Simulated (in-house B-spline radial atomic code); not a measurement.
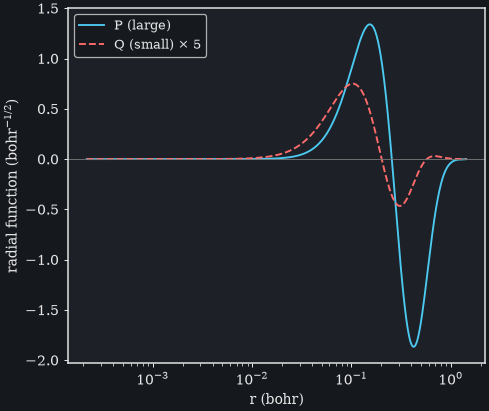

U⁷⁴⁺ (Z = 92, 18 electrons); electrons: [He] 2s2 2p5 3s2 3p6 5f1 (open shells shared over both j by 2j + 1). Level of theory: Dirac-Hartree-Fock, average of configuration, Fermi nucleus, basis-set limit. Computed with an in-house B-spline radial code.

The plot shows the large and small radial components of one occupied spinor.

### Which spinor (n, l, j) is it?

It is 5f5/2. The spinor has κ = 3: the large component has l = 3 and 1 radial node (r = 0.255 bohr), the small one has l = 2. The small component carries 0.32 % of the norm; ⟨r⟩ = 0.405 bohr and the eigenvalue is −3142 eV. The nodes of P give n − l − 1 and its extent picks the shell; Q has as many nodes as P for κ < 0 and one more for κ > 0.

Cost: the calculation behind this took 0.32 s of wall time on one thread (processor not recorded).
